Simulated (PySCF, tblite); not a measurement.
**C₄H₁₀BN: geometry, infrared bands and NMR shifts**

What infrared bands and NMR shifts should C₄H₁₀BN (`[BH3-][N+]#CC(C)C`) show?

Computed with tblite 0.8.0 and PySCF 2.14.0, with density-fitted response routines of our own, on a single molecule in the gas phase. Atoms are numbered from 0 throughout.

## Step 1: The starting structure

16 atoms, charge 0, multiplicity 1; geometry from: force field or distance geometry start.

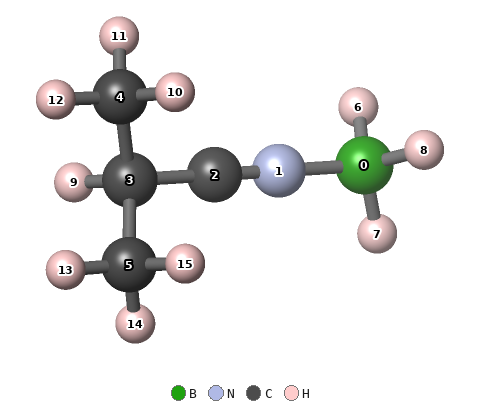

The starting geometry (boron green, nitrogen light blue, carbon dark grey, hydrogen pink), atoms numbered.

## Step 2: Geometry optimisation with GFN2-xTB

Job settings and geometry (Å):

```
{"job": {"kind": "relax", "xc": "GFN2-xTB", "basis": "xTB"}, "charge": 0, "multiplicity": 1}
B      3.088700     0.365400     0.152700
N      1.602800     0.317400    -0.043500
C      0.469800     0.265500    -0.175800
C     -0.997700     0.220700    -0.372100
C     -1.704100     0.540300     0.960700
C     -1.411100    -1.170600    -0.876500
H      3.414300     1.498400     0.342900
H      3.626800    -0.039100    -0.820400
H      3.391800    -0.305600     1.090100
H     -1.286800     0.972300    -1.117900
H     -1.438400    -0.198800     1.738000
H     -1.416300     1.553900     1.302300
H     -2.809600     0.529800     0.819000
H     -2.499600    -1.205800    -1.043900
H     -0.905400    -1.377300    -1.838600
H     -1.132700    -1.957500    -0.128300
```

Run with:

```
> OMP_NUM_THREADS=1 python probes_run.py task.json out
```

The driver reads the jobs from task.json and runs them one after another.

The program printed:

```text
step      E/eV     max force
  0    -484.14880    2.111
  1    -484.11516    4.766
  2    -484.22689    0.529
  3    -484.24101    0.296
  4    -484.25774    0.549
  5    -484.26797    0.360
  6    -484.27936    0.276
  7    -484.28840    0.241
  8    -484.29294    0.220
  9    -484.29448    0.107
 10    -484.29527    0.114
 11    -484.29600    0.105
 12    -484.29648    0.052
 13    -484.29676    0.046
 14    -484.29700    0.053
 15    -484.29727    0.063
 16    -484.29755    0.053
 17    -484.29779    0.036
 18    -484.29799    0.046
 19    -484.29818    0.053
 20    -484.29835    0.046
 21    -484.29848    0.042
 22    -484.29860    0.027
 23    -484.29870    0.033
 24    -484.29880    0.025
 25    -484.29887    0.026
 26    -484.29891    0.015
 27    -484.29894    0.016
 28    -484.29897    0.014
 29    -484.29900    0.016
 30    -484.29902    0.012
 31    -484.29903    0.014
 32    -484.29905    0.015
 33    -484.29907    0.013
 34    -484.29909    0.012
 35    -484.29911    0.014
 36    -484.29914    0.011
 37    -484.29917    0.019
 38    -484.29921    0.020
 39    -484.29924    0.016
 40    -484.29927    0.014
 41    -484.29928    0.011
 42    -484.29929    0.011
 43    -484.29930    0.006
```

Along the way: (not every step is listed) (the energy doesn't fall at every step)

| step | energy from step 0 (eV) | largest force (eV/Å) |
| --- | --- | --- |
| 0 | 0.0000 | 2.1111 |
| 1 | 0.0336 | 4.7663 |
| 2 | -0.0781 | 0.5294 |
| 3 | -0.0922 | 0.2958 |
| 4 | -0.1089 | 0.5491 |
| 5 | -0.1192 | 0.3597 |
| 6 | -0.1306 | 0.2759 |
| 7 | -0.1396 | 0.2413 |
| 8 | -0.1441 | 0.2204 |
| 11 | -0.1472 | 0.1048 |
| 14 | -0.1482 | 0.0529 |
| 17 | -0.1490 | 0.0359 |
| 20 | -0.1496 | 0.0456 |
| 23 | -0.1499 | 0.0330 |
| 26 | -0.1501 | 0.0145 |
| 29 | -0.1502 | 0.0155 |
| 32 | -0.1503 | 0.0153 |
| 35 | -0.1503 | 0.0136 |
| 38 | -0.1504 | 0.0200 |
| 39 | -0.1504 | 0.0158 |
| 40 | -0.1505 | 0.0139 |
| 41 | -0.1505 | 0.0114 |
| 42 | -0.1505 | 0.0111 |
| 43 | -0.1505 | 0.0060 |

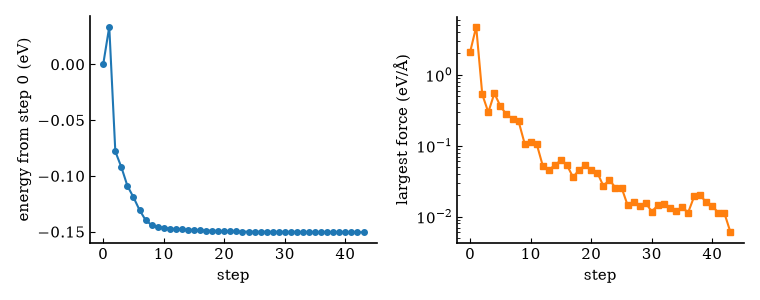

Energy and largest force along the relaxation.

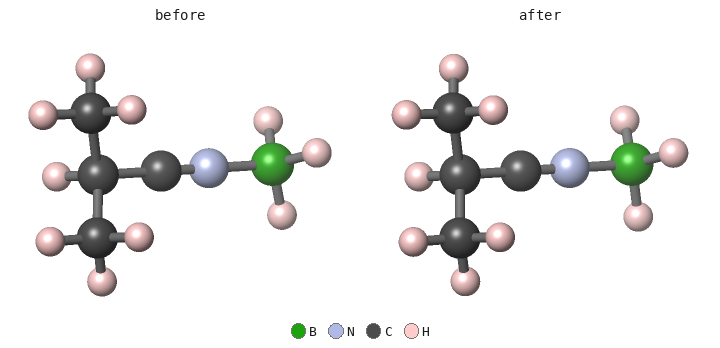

The geometry before (left) and after (right).

Distances of close pairs at the start and the end, largest changes first:

| bond | before (Å) | after (Å) | change (Å) |
| --- | --- | --- | --- |
| C2–C3 | 1.481 | 1.443 | -0.038 |
| B0–N1 | 1.500 | 1.463 | -0.036 |
| C5–H15 | 1.121 | 1.088 | -0.033 |
| C4–H12 | 1.115 | 1.087 | -0.027 |
| C4–H11 | 1.108 | 1.087 | -0.020 |
| C5–H14 | 1.106 | 1.087 | -0.019 |
| C4–H10 | 1.105 | 1.088 | -0.017 |
| C5–H13 | 1.102 | 1.087 | -0.015 |

The final coordinates are the input of the step that follows.

## Step 3: Infrared spectrum with GFN2-xTB

Job settings and geometry (Å):

```
{"job": {"kind": "ir", "xc": "GFN2-xTB", "basis": "xTB"}, "charge": 0, "multiplicity": 1}
B      3.045989     0.360731     0.155805
N      1.595825     0.314571    -0.035707
C      0.456450     0.283543    -0.191036
C     -0.974878     0.220400    -0.364030
C     -1.668623     0.551133     0.962840
C     -1.370865    -1.169428    -0.876789
H      3.311493     1.508685     0.343968
H      3.518610    -0.064547    -0.853978
H      3.269908    -0.330697     1.102096
H     -1.253432     0.973229    -1.113162
H     -1.405904    -0.182383     1.721650
H     -1.371892     1.535682     1.316627
H     -2.747260     0.540169     0.826159
H     -2.444717    -1.207307    -1.043323
H     -0.864548    -1.392163    -1.813055
H     -1.103753    -1.932674    -0.149477
```

The program printed:

```text
mode    cm-1     km/mol
  1      17.5      0.01
  2      92.0      2.83
  3     111.9      2.34
  4     188.9      0.04
  5     215.0      0.11
  6     228.0      0.07
  7     259.5      0.01
  8     341.2      0.03
  9     488.9      0.87
 10     495.0      3.39
 11     680.0     12.49
 12     854.9      7.83
 13     855.8      7.96
 14     897.6     36.20
 15     946.9      3.74
 16     984.5      0.01
 17     992.6    147.81
 18    1103.9     36.43
 19    1108.6     30.46
 20    1123.9      2.92
 21    1173.5      6.08
 22    1177.3      7.62
 23    1179.0     12.30
 24    1267.0      0.22
 25    1296.8      0.24
 26    1401.6      4.93
 27    1414.8      2.35
 28    1484.0      2.21
 29    1486.6      1.25
 30    1492.7      6.98
 31    1497.7      9.79
 32    2367.3     76.34
 33    2413.8    198.38
 34    2414.9    200.89
 35    2437.1    272.60
 36    2901.1     22.49
 37    3040.9      5.12
 38    3042.0      1.00
 39    3044.7     52.41
 40    3046.2     24.85
 41    3048.6     21.96
 42    3049.3     26.99
```

The strongest bands and the atoms that carry them (share of the mass-weighted mode):

| cm⁻¹ | km/mol | atoms |
| --- | --- | --- |
| 898 | 36.2 | C5 19 %, C4 19 %, C3 11 % |
| 993 | 147.8 | N1 16 %, C2 10 %, H11 10 %, H14 10 % |
| 1104 | 36.4 | H6 24 %, H8 24 %, H7 24 %, B0 21 % |
| 2367 | 76.3 | C2 55 %, N1 39 % |
| 2414 | 198.4 | H7 60 %, H6 25 % |
| 2415 | 200.9 | H8 54 %, H6 35 % |
| 2437 | 272.6 | H6 32 %, H8 32 %, H7 29 % |
| 3045 | 52.4 | H12 30 %, H13 26 %, H10 19 %, H15 16 % |

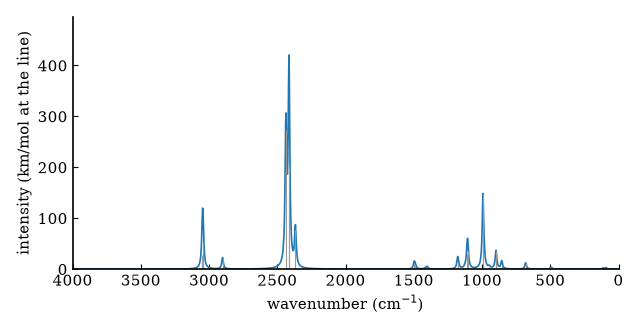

The infrared spectrum from these modes, unscaled. Lines are broadened to a width of 14 cm⁻¹ (Lorentzian).

## Step 4: Nuclear shieldings: PBE0/pcSseg-1

The job, as its differences from that of step 3:

```diff
@@ -1,2 +1,2 @@
-{"job": {"kind": "ir", "xc": "GFN2-xTB", "basis": "xTB"}, "charge": 0, "multiplicity": 1}
+{"job": {"kind": "nmr", "xc": "PBE0", "basis": "pcSseg-1"}, "charge": 0, "multiplicity": 1}
 B      3.045989     0.360731     0.155805
```

With the program's defaults for keys left out, this is: GIAO PBE0/pcSseg-1 NMR shielding, non-relativistic, gas phase.

The program printed:

```text
coarse grid: 12696 points
cycle   1  E = -237.5752248132  dE =  6.263e-01  |g| = 5.132e-01  |ddm| = 3.300e+00
cycle   2  E = -237.4283302874  dE =  1.469e-01  |g| = 9.718e-01  |ddm| = 1.131e+00
cycle   3  E = -237.6490396463  dE = -2.207e-01  |g| = 1.804e-01  |ddm| = 6.976e-01
cycle   4  E = -237.6559143586  dE = -6.875e-03  |g| = 5.229e-02  |ddm| = 1.331e-01
cycle   5  E = -237.6564694471  dE = -5.551e-04  |g| = 1.162e-02  |ddm| = 4.019e-02
cycle   6  E = -237.6565077905  dE = -3.834e-05  |g| = 1.546e-03  |ddm| = 1.245e-02
cycle   7  E = -237.6565083882  dE = -5.977e-07  |g| = 4.919e-04  |ddm| = 1.990e-03
final grid: 120752 points
cycle   8  E = -237.6906238672  dE = -3.844e-05  |g| = 7.968e-03  |ddm| = 2.949e-02
cycle   9  E = -237.6906220133  dE =  1.854e-06  |g| = 8.557e-03  |ddm| = 1.334e-02
cycle  10  E = -237.6906408974  dE = -1.888e-05  |g| = 5.674e-04  |ddm| = 6.789e-03
cycle  11  E = -237.6906409664  dE = -6.896e-08  |g| = 2.369e-04  |ddm| = 5.509e-04
cycle  12  E = -237.6906409735  dE = -7.061e-09  |g| = 1.454e-04  |ddm| = 2.118e-04
cycle  13  E = -237.6906409783  dE = -4.824e-09  |g| = 1.783e-05  |ddm| = 9.760e-05
cycle  14  E = -237.6906409783  dE = -7.071e-11  |g| = 4.750e-06  |ddm| = 1.816e-05
converged SCF energy = -237.6906409783

GIAO shielding tensors (ppm)
atom      isotropic    diamagn.    paramagn.     s11        s22        s33       span
  0 B      143.761     193.649     -49.888    132.243    132.370    166.670     34.427
  1 N       32.345     330.624    -298.279   -112.491   -105.783    315.309    427.800
  2 C       67.689     270.708    -203.019    -31.954    -25.032    260.054    292.008
  3 C      164.581     246.713     -82.132    154.507    164.266    174.970     20.463
  4 C      165.163     247.064     -81.900    150.927    157.401    187.162     36.235
  5 C      165.178     247.062     -81.884    151.168    157.222    187.144     35.976
  6 H       29.873      30.146      -0.273     26.542     28.954     34.125      7.582
  7 H       29.874      30.237      -0.363     26.526     28.986     34.111      7.585
  8 H       29.879      30.646      -0.767     26.528     29.042     34.066      7.538
  9 H       28.927      30.119      -1.191     25.604     26.540     34.637      9.033
 10 H       30.375      30.149       0.226     27.078     28.629     35.419      8.340
 11 H       30.081      29.509       0.571     25.665     27.941     36.635     10.970
 12 H       30.481      29.052       1.429     26.164     28.005     37.273     11.109
 13 H       30.479      29.050       1.429     26.165     28.000     37.273     11.108
 14 H       30.076      29.511       0.565     25.661     27.939     36.629     10.968
 15 H       30.380      30.148       0.232     27.081     28.631     35.427      8.346
```

Run time: 27 s. Hardware: 1 thread of Arm Neoverse N1, shared host; peak memory 0.7 GiB.

Shifts follow as δ = σ(reference) − σ, with reference shieldings (ppm) from runs at the same level and on the same kind of geometry: 1H TMS 31.72, 13C TMS 186.9, 15N NH3 267.7, 11B BF3·OEt2 100.1. The references are single molecules in the gas phase, so shifts against H2O, NH3, PH3, H3PO4 or CFCl3 are not on the usual liquid scales and can be off by tens of ppm. Atoms listed in one row are averaged.

| atoms | environment | σ (ppm) | δ (ppm) | δ scaled to CDCl3 |
| --- | --- | --- | --- | --- |
| C2 | nitrilium-type carbon | 67.7 | 119.2 | 114.5 |
| C3 | sp3 CH α to a nitrile | 164.6 | 22.3 | 19.9 |
| C4, C5 | methyl carbon | 165.2 | 21.8 | 19.3 |
| H9 | hydrogen on an sp3 CH α to a nitrile | 28.93 | 2.79 | 2.74 |
| H6, H7, H8 | hydrogen on a boron bonded to N | 29.88 | 1.84 | – |
| H10, H11, H12, H13, H14, H15 | hydrogen on a methyl carbon | 30.31 | 1.41 | 1.43 |
| B0 | boron bonded to N, 3 H | 143.8 | -43.7 | – |
| N1 | donor nitrogen of a Lewis adduct | 32.3 | 235.4 | – |

The scaled column applies a straight-line fit of computed shieldings to shifts measured in CDCl3 (root-mean-square error 0.16 ppm for H, 1.9 ppm for C).

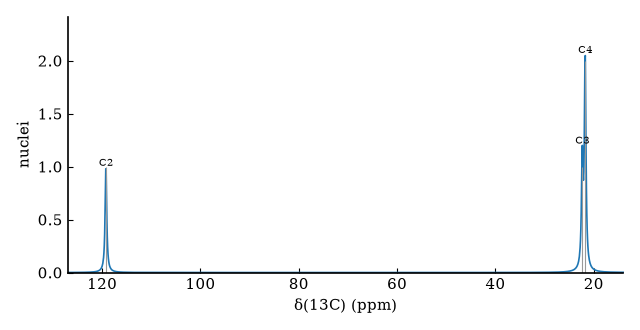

13C lines at the computed shifts, without couplings. Lines are broadened to a width of 0.39 ppm (Lorentzian).

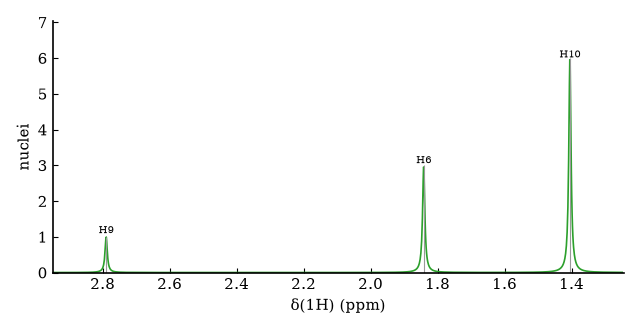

1H lines at the computed shifts, without couplings. Lines are broadened to a width of 0.01 ppm (Lorentzian).

The run also stored atomic charges by several schemes (e):

| atoms | Mulliken | IAO | Hirshfeld | ESP fit |
| --- | --- | --- | --- | --- |
| B0 | -0.10 | -0.42 | -0.11 | -0.18 |
| N1 | -0.26 | 0.04 | 0.00 | 0.08 |
| C2 | 0.34 | 0.19 | 0.17 | 0.01 |
| C3 | -0.36 | -0.13 | 0.01 | 0.46 |
| C4, C5 | -0.21 | -0.41 | -0.10 | -0.55 |

Hirshfeld charges:

B0 -0.11; N1 0.00; C2 0.17; C3 0.01; C4 -0.10; C5 -0.10; H6 -0.09; H7 -0.09; H8 -0.09; H9 0.07; H10 0.05; H11 0.05; H12 0.05; H13 0.05; H14 0.05; H15 0.05

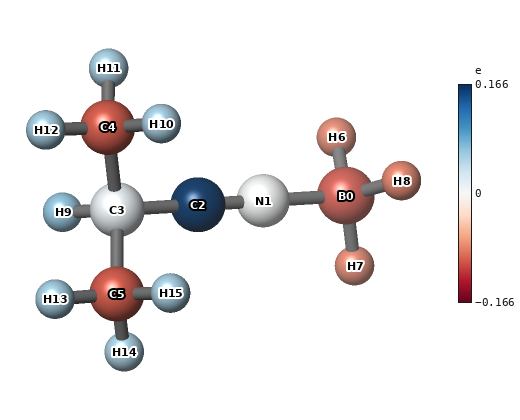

Hirshfeld charges, as colours on the atoms.

Mayer bond orders: B0–N1 0.79, N1–C2 2.57, C2–C3 0.97, C3–C4 1.01, C3–C5 1.01.

## Step 5: Results

| quantity | value |
| --- | --- |
| strongest single infrared mode (GFN2-xTB) | 2437 cm⁻¹, 273 km/mol |
| zero-point energy (GFN2-xTB) | 82.4 kcal/mol |
| 13C shifts against TMS (PBE0/pcSseg-1, means over atoms taken as alike) | 119.2, 22.3, 21.8 ppm |
| 1H shifts against TMS (PBE0/pcSseg-1, means over atoms taken as alike) | 2.79, 1.84, 1.41 ppm |
| 11B shifts against BF3·OEt2 (PBE0/pcSseg-1) | -43.7 ppm |
| 15N shifts against NH3 (PBE0/pcSseg-1) | 235.4 ppm |

**Reading.** Relaxing lowered the energy by 0.151 eV in 43 steps; the close pair that moved most is C2–C3, from 1.481 to 1.443 Å. No mode is imaginary among the 42: a minimum at this level. The strongest single mode, at 2437 cm⁻¹, has its largest shares on H6, H8 and H7 (the list is cut at 3 atoms). Unscaled tight-binding wavenumbers are off by several per cent, some by more. Its intensities can rank the bands wrongly. At PBE0/pcSseg-1: Shielding is most anisotropic at N1 (span 428 ppm, paramagnetic term -298 ppm).
